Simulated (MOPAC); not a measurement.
C₃H₅Te: frequency calculation (part 1 of 3)

- system: C₃H₅Te, multiplicity 2, SMILES C=CC[Te]
- method: PM6, unrestricted (MOPAC 23.2.5)

The geometry was optimised with PM6.

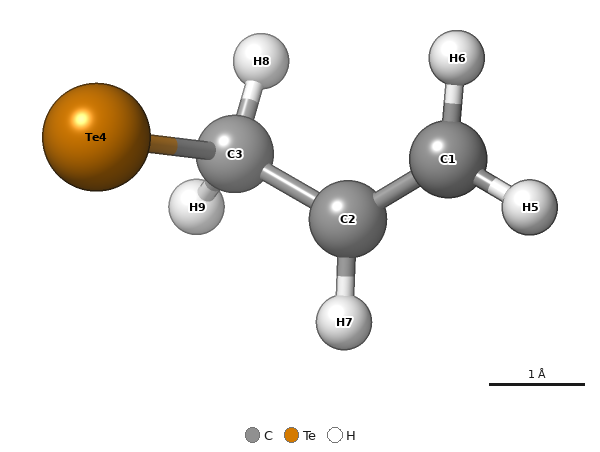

**Figure 1.** The input geometry (ball-and-stick view, seen at a tilt; atoms are numbered from 1 in the order of the input). Bond lengths as drawn: C–C 1.33 to 1.49 Å, C–H 1.08 to 1.11 Å and C–Te 2.18 Å.

**The input (job.mop)**
```
PM6 FORCE DOUBLET THERMO AUX(PRECISION=9) THREADS=1


C      0.117983 1     0.661310 1    -1.230183 1
C      0.506254 1     0.335966 1     0.003372 1
C     -0.087431 1    -0.786439 1     0.788909 1
Te    -1.666446 1     0.023292 1     2.049219 1
H      0.556645 1     1.473909 1    -1.789814 1
H     -0.664923 1     0.153744 1    -1.772866 1
H      1.308434 1     0.881520 1     0.510923 1
H     -0.451198 1    -1.591049 1     0.109726 1
H      0.700462 1    -1.293661 1     1.391856 1
```

Machine: 1 thread of Intel Xeon (Granite Rapids), 128 GiB of memory available, shared host.

Run as:
```bash
mopac job.mop
```

**Log**
```
MOPAC v23.2.5
PM6 CALCULATION RESULTS

 *  PM6        - The PM6 Hamiltonian to be used
 *  DOUBLET    - SPIN STATE DEFINED AS A DOUBLET
 *  FORCE      - FORCE CALCULATION SPECIFIED
 *  THREADS=1  - MULTI-THREADING NOT USED
 *  AUX        - OUTPUT AUXILIARY INFORMATION
 *  THERMO     - THERMODYNAMIC QUANTITIES TO BE CALCULATED
PM6 FORCE DOUBLET THERMO AUX(PRECISION=9) THREADS=1

   ATOM   CHEMICAL          X               Y               Z
  NUMBER   SYMBOL      (ANGSTROMS)     (ANGSTROMS)     (ANGSTROMS)

     1       C          0.11798300  *   0.66131000  *  -1.23018300  *
     2       C          0.50625400  *   0.33596600  *   0.00337200  *
     3       C         -0.08743100  *  -0.78643900  *   0.78890900  *
     4      Te         -1.66644600  *   0.02329200  *   2.04921900  *
     5       H          0.55664500  *   1.47390900  *  -1.78981400  *
     6       H         -0.66492300  *   0.15374400  *  -1.77286600  *
     7       H          1.30843400  *   0.88152000  *   0.51092300  *
     8       H         -0.45119800  *  -1.59104900  *   0.10972600  *
     9       H          0.70046200  *  -1.29366100  *   1.39185600  *

          CARTESIAN COORDINATES

    NO.       ATOM           X           Y           Z

     1         C          0.1180      0.6613     -1.2302
     2         C          0.5063      0.3360      0.0034
     3         C         -0.0874     -0.7864      0.7889
     4        Te         -1.6664      0.0233      2.0492
     5         H          0.5566      1.4739     -1.7898
     6         H         -0.6649      0.1537     -1.7729
     7         H          1.3084      0.8815      0.5109
     8         H         -0.4512     -1.5910      0.1097
     9         H          0.7005     -1.2937      1.3919

           Empirical Formula: C3 H5 Te  =     9 atoms

      MOLECULAR POINT GROUP   :   C1

 DOUBLET STATE CALCULATION

          UHF CALCULATION, NO. OF ALPHA ELECTRONS =   12
                           NO. OF BETA  ELECTRONS =   11

          HEAT OF FORMATION =      39.282612 KCALS/MOLE

          CARTESIAN COORDINATE DERIVATIVES

   NUMBER  ATOM         X            Y            Z

     1       C     -0.011382     0.037806     0.096009
     2       C     -0.118304    -0.011651     0.223229
     3       C     -0.155440    -0.287836    -0.319089
     4      Te      0.144379     0.165213     0.090378
     5       H      0.005971     0.020053    -0.026743
     6       H      0.027544    -0.089314    -0.006728
     7       H     -0.009056    -0.000652    -0.032991
     8       H      0.068013     0.057111    -0.023327
     9       H      0.048275     0.109268    -0.000738

 DIPOLE           X         Y         Z       TOTAL
 POINT-CHG.     0.419    -0.026     0.364     0.556
 HYBRID        -0.095     0.016     0.551     0.559
 SUM            0.324    -0.010     0.915     0.971

          GRADIENT NORM =   0.61130

          TIME FOR SCF CALCULATION =    0.05

          TIME FOR DERIVATIVES     =    0.00

          MOLECULAR WEIGHT =  168.67

          ROTATIONAL CONSTANTS IN CM(-1)

          A =    0.47282061   B =    0.05760150   C =    0.05436761

           PRINCIPAL MOMENTS OF INERTIA IN UNITS OF 10**(-40)*GRAM-CM**2

          A =       59.2037   B =      485.9726   C =      514.8792

          ORIENTATION OF MOLECULE IN FORCE CALCULATION

    NO.       ATOM         X         Y         Z

     1          C      -2.3007   -1.4058    1.5522
     2          C      -0.9672   -1.4058    1.5522
     3          C      -0.1396   -0.1630    1.5522
     4         Te       0.3689    0.3179   -0.5087
     5          H      -2.8890   -2.3113    1.5548
     6          H      -2.9069   -0.5127    1.5426
     7          H      -0.3973   -2.3405    1.5646
     8          H      -0.6775    0.6664    2.0658
     9          H       0.7713   -0.3068    2.1777

    FIRST DERIVATIVES WILL BE USED IN THE CALCULATION OF SECOND DERIVATIVES

          ESTIMATED TIME TO COMPLETE CALCULATION =        2.74 SECONDS

    FOR POINT-GROUP C1   THERE ARE   1 UNIQUE SYMMETRY FUNCTIONS.

 STEP:   1 TIME =     0.00 SECS, INTEGRAL =      0.00 TIME LEFT: 172799.95
 STEP:   2 TIME =     0.00 SECS, INTEGRAL =      0.01 TIME LEFT: 172799.94
 STEP:   3 TIME =     0.01 SECS, INTEGRAL =      0.02 TIME LEFT: 172799.93
 STEP:   4 TIME =     0.01 SECS, INTEGRAL =      0.03 TIME LEFT: 172799.92
 STEP:   5 TIME =     0.01 SECS, INTEGRAL =      0.04 TIME LEFT: 172799.91
 STEP:   6 TIME =     0.02 SECS, INTEGRAL =      0.06 TIME LEFT: 172799.89
 STEP:   7 TIME =     0.02 SECS, INTEGRAL =      0.08 TIME LEFT: 172799.87
 STEP:   8 TIME =     0.04 SECS, INTEGRAL =      0.11 TIME LEFT: 172799.84
 STEP:   9 TIME =     0.04 SECS, INTEGRAL =      0.15 TIME LEFT: 172799.80
 STEP:  10 TIME =     0.02 SECS, INTEGRAL =      0.17 TIME LEFT: 172799.78
 STEP:  11 TIME =     0.02 SECS, INTEGRAL =      0.20 TIME LEFT: 172799.75
 STEP:  12 TIME =     0.02 SECS, INTEGRAL =      0.21 TIME LEFT: 172799.74
 STEP:  13 TIME =     0.00 SECS, INTEGRAL =      0.21 TIME LEFT: 172799.73
 STEP:  14 TIME =     0.00 SECS, INTEGRAL =      0.21 TIME LEFT: 172799.73
 STEP:  15 TIME =     0.00 SECS, INTEGRAL =      0.22 TIME LEFT: 172799.73
 STEP:  16 TIME =     0.00 SECS, INTEGRAL =      0.22 TIME LEFT: 172799.73
 STEP:  17 TIME =     0.00 SECS, INTEGRAL =      0.23 TIME LEFT: 172799.72
 STEP:  18 TIME =     0.00 SECS, INTEGRAL =      0.23 TIME LEFT: 172799.72
 STEP:  19 TIME =     0.00 SECS, INTEGRAL =      0.23 TIME LEFT: 172799.72
 STEP:  20 TIME =     0.00 SECS, INTEGRAL =      0.23 TIME LEFT: 172799.72
 STEP:  21 TIME =     0.00 SECS, INTEGRAL =      0.23 TIME LEFT: 172799.71
 STEP:  22 TIME =     0.00 SECS, INTEGRAL =      0.24 TIME LEFT: 172799.71
 STEP:  23 TIME =     0.00 SECS, INTEGRAL =      0.24 TIME LEFT: 172799.71
 STEP:  24 TIME =     0.00 SECS, INTEGRAL =      0.24 TIME LEFT: 172799.71
 STEP:  25 TIME =     0.00 SECS, INTEGRAL =      0.25 TIME LEFT: 172799.70
 STEP:  26 TIME =     0.01 SECS, INTEGRAL =      0.25 TIME LEFT: 172799.70
 STEP:  27 TIME =     0.00 SECS, INTEGRAL =      0.25 TIME LEFT: 172799.70

(To convert to Hartree/Bohr^2, multiply by (10^(-21) x N x a0^2)/(4.184 x 627.51) =  0.0642)

           FORCE MATRIX IN MILLIDYNES/ANGSTROM

                  C  1       C  2       C  3      Te  4       H  5       H  6
 ------------------------------------------------------------------------------
     C    1  15.352558
     C    2   9.811045  16.102442
     C    3   0.946926   4.035618   9.747447
    Te    4   0.044392   0.416630   1.356768   2.400927
     H    5   3.612706   0.742083   0.127383   0.010878   4.323374
     H    6   3.623030   0.732674   0.072980   0.017291   0.440840   4.327250
     H    7   0.729863   3.458460   0.627297   0.060287   0.054438   0.143894
     H    8   0.025331   0.646797   3.403690   0.452492   0.007353   0.020332
     H    9   0.042314   0.648751   3.374952   0.445628   0.016592   0.007029

                  H  7       H  8       H  9
 ------------------------------------------
     H    7   4.298523
     H    8   0.043079   4.147556
     H    9   0.021501   0.424021   4.121806

          HEAT OF FORMATION =      39.282612 KCALS/MOLE

          ZERO POINT ENERGY      40.330 KCAL/MOL

           NORMAL COORDINATE ANALYSIS (Total motion = 1 Angstrom)

   Root No.       1         2         3         4         5         6         7         8

                 1 A       2 A       3 A       4 A       5 A       6 A       7 A       8 A

                  52.4     203.2     416.8     496.3     645.9     768.0     950.1     958.2

           1   -0.0444   -0.0283   -0.0396    0.0012    0.0009    0.0128    0.0162    0.0066
           2   -0.0488   -0.0127   -0.0540    0.0081    0.0010   -0.0047    0.0570    0.0132
           3    0.1238   -0.0052   -0.0022   -0.0095    0.0114   -0.0008   -0.0016    0.0209
           4   -0.0447   -0.0282   -0.0388    0.0029    0.0016    0.0084    0.0129    0.0042
           5   -0.0253   -0.0367    0.0663   -0.0369   -0.0056   -0.0143    0.0061    0.0034
           6   -0.0136    0.1111    0.0078    0.0522   -0.0581    0.0027    0.0111   -0.0681
           7   -0.0682    0.0018    0.0456   -0.0297   -0.0075   -0.0706   -0.0259   -0.0088
           8   -0.0107   -0.0571    0.0094   -0.0148   -0.0004    0.0392   -0.0334   -0.0058
           9   -0.0347   -0.0153    0.0426    0.1196    0.0883    0.0010    0.0018    0.0079
          10    0.0171    0.0054    0.0020    0.0034    0.0011    0.0021    0.0004    0.0002
          11    0.0090    0.0111    0.0003    0.0035    0.0010   -0.0014   -0.0003    0.0001
          12   -0.0086   -0.0095   -0.0049   -0.0156   -0.0064   -0.0002   -0.0002   -0.0007
          13   -0.0283   -0.0455    0.0778   -0.0509   -0.0100   -0.0516    0.2435    0.0554
          14   -0.0592   -0.0011   -0.1350    0.0437    0.0099    0.0436   -0.1132   -0.0234
          15    0.1426    0.1022   -0.0534   -0.2596    0.3432    0.0003    0.0105   -0.1208
          16   -0.0609   -0.0115   -0.1510    0.0515    0.0112    0.0821   -0.1932   -0.0349
          17   -0.0593   -0.0036   -0.1332    0.0463    0.0065    0.0488   -0.1101   -0.0185
          18    0.2232   -0.2177    0.0428    0.1834   -0.2428   -0.0093   -0.0288    0.1380
          19   -0.0274   -0.0466   -0.0270   -0.0053    0.0005    0.0534   -0.0735   -0.0031
          20   -0.0161   -0.0435    0.0616   -0.0394   -0.0054    0.0174   -0.0501    0.0080
          21   -0.1128    0.3027   -0.0255   -0.0692    0.0023   -0.0101   -0.0710    0.4595
          22   -0.0942    0.0383    0.1619   -0.0811   -0.0362    0.1022   -0.1040   -0.0349
          23   -0.0103   -0.0339    0.0336   -0.0181   -0.0312   -0.0637   -0.1122   -0.0541
          24   -0.0600   -0.0099    0.1101    0.0545    0.0923    0.3056    0.0590    0.0568
          25   -0.0814    0.0309    0.0772   -0.0424   -0.0489    0.1315    0.0444   -0.0303
          26    0.0152   -0.0549   -0.1203    0.0385   -0.0434   -0.1048    0.0634   -0.0547
          27   -0.0061   -0.0527   -0.0319    0.1274    0.1222   -0.2922   -0.0771    0.0271

   Root No.       9        10        11        12        13        14        15        16

                 9 A      10 A      11 A      12 A      13 A      14 A      15 A      16 A

                1023.7    1037.1    1166.2    1192.8    1258.5    1276.3    1334.8    1793.1

           1   -0.0354    0.0036   -0.0042    0.0189    0.0007   -0.0274   -0.0381   -0.2302
           2   -0.0201    0.0037    0.0017   -0.0303    0.0011    0.0363    0.0055   -0.0009
           3   -0.0038   -0.0892   -0.0071   -0.0022    0.0008   -0.0002    0.0001   -0.0000
           4   -0.0131    0.0016   -0.0035    0.0024   -0.0033   -0.0126   -0.0325    0.2606
           5   -0.0128   -0.0008   -0.0078    0.1109    0.0118   -0.0454   -0.0241    0.0307
           6   -0.0149    0.0204    0.0281    0.0086   -0.0127    0.0007    0.0005    0.0024
           7    0.0557   -0.0080    0.0282   -0.0214   -0.0362    0.0146    0.0174   -0.0248
           8    0.0171   -0.0033    0.0327   -0.0844   -0.0574   -0.0077    0.0176   -0.0160
           9    0.0102    0.0028   -0.0603   -0.0043   -0.0073    0.0049    0.0023   -0.0068
          10    0.0004    0.0000    0.0001   -0.0001    0.0001    0.0000    0.0000   -0.0000
          11   -0.0002    0.0001   -0.0003   -0.0002    0.0002   -0.0000    0.0000   -0.0001
          12    0.0002    0.0001   -0.0014   -0.0000   -0.0001   -0.0000   -0.0000    0.0002
          13   -0.1122    0.0188   -0.0046   -0.0578    0.0474   -0.0291    0.3123   -0.0546
          14    0.0341   -0.0058   -0.0009    0.0437   -0.0267    0.0242   -0.2263   -0.1054
          15    0.0328    0.3589    0.0028    0.0044    0.0039    0.0006    0.0026   -0.0012
          16   -0.0069   -0.0084   -0.0194    0.1672    0.0457   -0.1784    0.2839   -0.0553
          17    0.0052   -0.0014   -0.0084    0.0906    0.0314   -0.0749    0.2209    0.1215
          18    0.0325    0.3990    0.0249    0.0055   -0.0018   -0.0021   -0.0021   -0.0001
          19   -0.0476    0.0008    0.0073    0.1089    0.0552    0.5104    0.0639    0.0358
          20   -0.0283   -0.0007    0.0017    0.1555    0.0424    0.2850    0.0426   -0.1156
          21    0.0396    0.0555   -0.0401   -0.0213    0.0159   -0.0118   -0.0029    0.0014
          22   -0.1533    0.0172   -0.0175   -0.2052    0.3360   -0.0262   -0.0439    0.0210
          23   -0.1544    0.0264   -0.2404   -0.1872    0.1146   -0.0212   -0.0159    0.0145
          24    0.0849   -0.0230    0.3581    0.0124    0.1194   -0.0283   -0.0155    0.0051
          25    0.1779   -0.0009   -0.2204    0.0018   -0.0374    0.0231    0.0173   -0.0106
          26    0.3612   -0.0257   -0.0338   -0.0271    0.3402   -0.0094   -0.0098   -0.0725
          27   -0.1149   -0.0108    0.3027   -0.0198    0.0991   -0.0167   -0.0145    0.0262

   Root No.      17        18        19        20        21

                17 A      18 A      19 A      20 A      21 A

                2645.8    2722.8    2727.1    2748.0    2794.2

           1    0.0013   -0.0005   -0.0007   -0.0015    0.0410
           2   -0.0004    0.0286    0.0142   -0.0284   -0.0012
           3    0.0001   -0.0002   -0.0002    0.0002    0.0002
           4    0.0003    0.0143   -0.0017    0.0168    0.0016
           5   -0.0031   -0.0149   -0.0040   -0.0268   -0.0014
           6   -0.0002    0.0006   -0.0012    0.0002   -0.0000
           7   -0.0428    0.0034   -0.0077    0.0018   -0.0007
           8    0.0277    0.0010   -0.0161   -0.0062   -0.0021
           9   -0.0037    0.0065   -0.0244   -0.0036   -0.0015
          10   -0.0001   -0.0000    0.0000    0.0000    0.0000
          11    0.0001   -0.0000    0.0000   -0.0000    0.0000
          12   -0.0000    0.0001   -0.0003   -0.0000   -0.0000
          13    0.0015   -0.1422   -0.0577    0.1410   -0.2328
          14    0.0017   -0.1905   -0.0767    0.1912   -0.3605
          15    0.0000    0.0007    0.0005   -0.0005    0.0012
          16   -0.0025    0.1431    0.0776   -0.1212   -0.2540
          17    0.0032   -0.1857   -0.1020    0.1511    0.3740
          18   -0.0002    0.0016    0.0012   -0.0017   -0.0035
          19   -0.0381   -0.1518   -0.0117   -0.2060   -0.0163
          20    0.0574    0.2465    0.0235    0.3318    0.0233
          21   -0.0009   -0.0047   -0.0003   -0.0063   -0.0004
          22    0.1865    0.0367   -0.1741   -0.0394   -0.0124
          23   -0.3212   -0.0547    0.2699    0.0665    0.0203
          24   -0.2071   -0.0314    0.1593    0.0397    0.0115
          25    0.3575   -0.0896    0.2823    0.0197    0.0152
          26   -0.0389    0.0128   -0.0462   -0.0055   -0.0021
          27    0.2598   -0.0600    0.1872    0.0120    0.0094

           MASS-WEIGHTED COORDINATE ANALYSIS (NORMAL COORDINATES)
```

Time and hardware: the MOPAC run behind this (9 atoms in its input) took 0.34 s of wall time on one thread of Intel Xeon 6975P-C (Granite Rapids). The machine was shared with other jobs, which can slow a run.
